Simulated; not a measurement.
**The atomisation energy (no zero-point term) down a group: C to Sn**

One atom is swapped for its congeners: C2H3F3 (1,1,1-trifluoroethane) `CC(F)(F)F`; Si(CH3)F3 (methyltrifluorosilane); Ge(CH3)F3; Sn(CH3)F3. All are singlets with charge 0.

Shapes, held fixed at every level: PBE0-D4/def2-TZVP. Programs: an electronic-structure code. Values in eV.

```
             level  C2H3F3  Si(CH3)F3  Ge(CH3)F3  Sn(CH3)F3
       HF/def2-SVP   24.05      26.28      22.86      20.51
  SPW92/def2-TZVPP   39.12      40.17      36.50      34.43
 PBE-D4/def2-TZVPP   34.14      35.72      32.14      30.35
PBE0-D4/def2-TZVPP   33.15      35.05      31.32      29.38
wB97X-V/def2-TZVPP   33.09      35.41      31.74      29.87
 B2PLYP/def2-TZVPP   32.64      35.08      31.32      29.35
CCSD(T)/def2-TZVPP   32.15      34.63      31.09      29.01
```

At CCSD(T)/def2-TZVPP the atomisation energy isn't monotonic: it is largest for Si and smallest for Sn (34.63 and 29.01 eV). Every level shows the same order. For atoms past krypton def2 sets carry core potentials with scalar relativity. Relativity is left out for Ge unless named. Correlated rows may include outer-core shells of Ge, Sn, which these sets cover unevenly. Spin-orbit coupling, which grows down the group, is left out (summed over each molecule's free atoms 0.06, 0.07, 0.17, 0.36 eV).

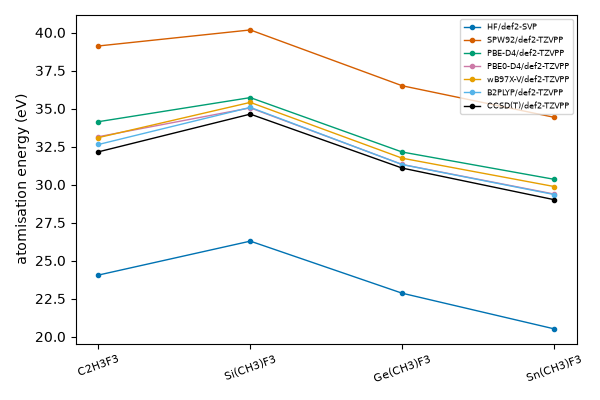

The trend along the series, level by level.

Time and hardware: 28 timed runs behind this (inputs of 8 atoms) took 0.45 s to 2.1 min of wall time each (median 2.4 s), on 2 to 4 threads of AMD EPYC 9R45 (where recorded). Among them: PBE-D4/def2-TZVPP single point (4 runs), 0.8 to 1.7 s each; CCSD(T)/def2-TZVPP single point (4 runs), 29 s to 2.1 min each. This isn't a like-for-like benchmark. Some hosts were shared, and the program was a development build.
